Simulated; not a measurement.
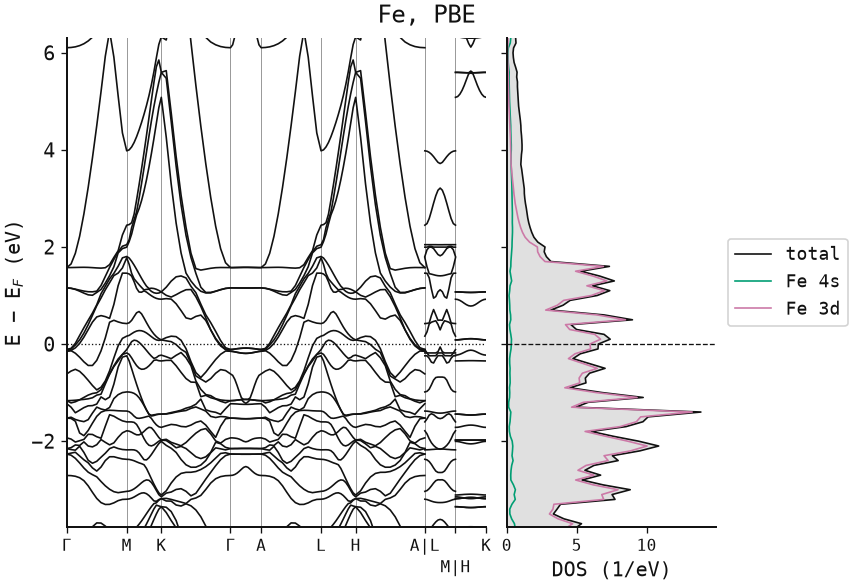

Band structure and density of states. Energies are counted from the Fermi level. The partial curves are projected on Löwdin-orthogonalised atomic shells.

The material is Fe, space group P-3m1, 4 atoms in the cell, hcp type.

Method: DFT PBE, scalar-relativistic, plane waves, PAW, spin-polarised, 18×18×5 k mesh, 600 eV cutoff, Gaussian smearing of 0.05 eV.

Question: Does this material conduct, going by its bands?

Answer: A metal: bands cross the Fermi level along this path.

Question: Which states dominate at the Fermi level?

Answer: By projected weight, the states within 0.3 eV of the Fermi level are Fe 3d almost alone.

Question: What is the density of states at the Fermi level?

Answer: The density of states at the Fermi level is about 6.5 per eV and cell (mean within 0.25 eV), or 1.6 per atom.

Question: Which levels at A lie nearest to the Fermi level?

Answer: At A the nearest levels lie 0.11 eV below and 1.16 eV above the Fermi level.

A lower state was found for this cell. The cell is at −12 GPa in this functional.

Run time: the run behind this (4 atoms in its input, 2 SCF iterations) needed 5 min of wall time on 2 threads (processor not recorded). The program was a development build.
